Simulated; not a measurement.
# How bonds meet in amorphous 84HfO₂–16Y₂O₃ (mol %)

Amorphous 84HfO₂–16Y₂O₃ (mol %) at 7.43 g/cm³. 83 atoms were held at 5000 K as a melt, then quenched to 300 K at 50 K/ps, with the pair potential of Pedone and co-workers (2006); then Hf took the place of Zr and Y took the place of Er. After that the atoms were relaxed with PBE in the fixed cell. The density was set from the start. At this density PBE finds a pressure of −4.6 GPa: the cell would rather shrink.

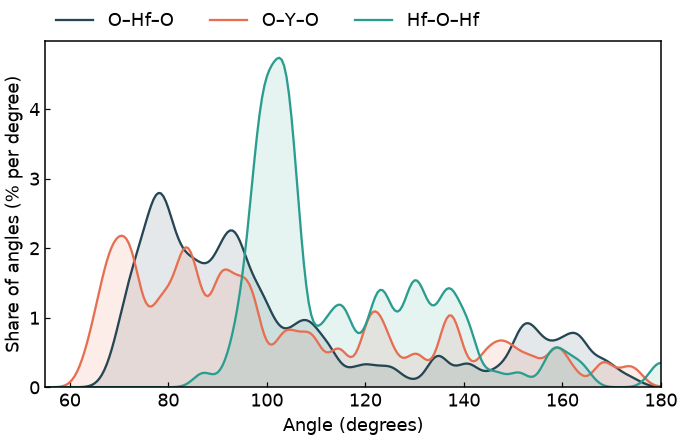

The O–Hf–O angles average 103.5° with a standard deviation of 29.5°; 16 of the 21 Hf atoms have six neighbours, 3 seven and 2 five, counted to 2.8 Å. The O–Y–O angles average 103.0° with a standard deviation of 30.0°; 5 of the 8 Y atoms have six neighbours, 2 five and 1 seven, counted to 2.9 Å. The Hf–O–Hf angles average 115.8° with a standard deviation of 19.2°. The curves are smoothed by 2°.

Values given without a source come from calculations.

Measured cost: 2.6 min on 4 threads of Intel Xeon Platinum 8581C at 2.10GHz (Emerald Rapids), shared host (relaxation of atoms, PBE, Y8Hf21O54, 83 atoms, k-mesh 1×1×1, cutoff 420 eV).
